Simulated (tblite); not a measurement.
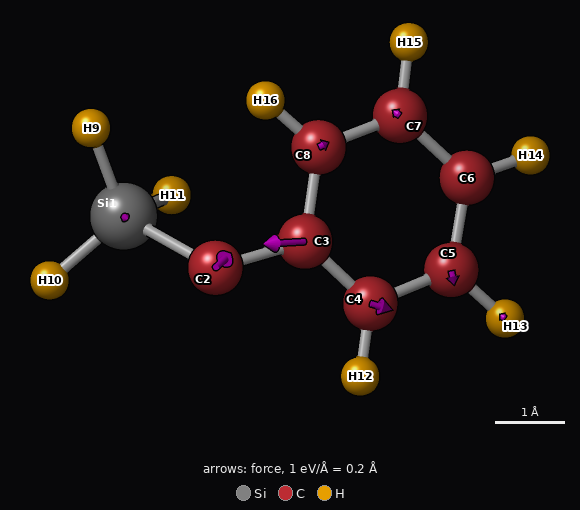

Starting geometry of C7H8Si (multiplicity 3) with the computed forces as purple arrows. Style: ball-and-stick. Shown face on.

Theory: tblite 0.8.0, GFN2-xTB geometry optimisation, gas phase. 

Q: What follows when this structure is relaxed?

A: It isn't relaxed: the largest force vector, on C3, is 3.93 eV/Å. The final displacements have little in common with the starting forces (cosine between the two patterns 0.16). The largest move after the best rigid fit is that of H11, 1.64 Å. Largest moves by element: H 1.64 Å, C 1.12 Å, Si 0.48 Å. Some distances before and after: C2–C3 1.492 → 1.359 Å, Si1–C2 1.900 → 1.819 Å, C3–C4 1.361 → 1.426 Å, C3–C8 1.402 → 1.430 Å. Bond angles that change, for instance: Si1–C2–C3 106.3° → 152.5°, C2–C3–C8 114.8° → 121.4°, C2–Si1–H11 104.5° → 109.6°. Among other motions, torsion angles change about Si1–C2 by about 60°, C2–C3 by about 55°. Over 97 geometry steps the energy falls by 21.4 kcal/mol.

Cost: the GFN2-xTB geometry optimisation behind this (16 atoms in its input) took 0.69 s (wall time) on one thread of Arm Neoverse V1, with a peak memory of 0.18 GiB. The host was shared, so the time is rough.
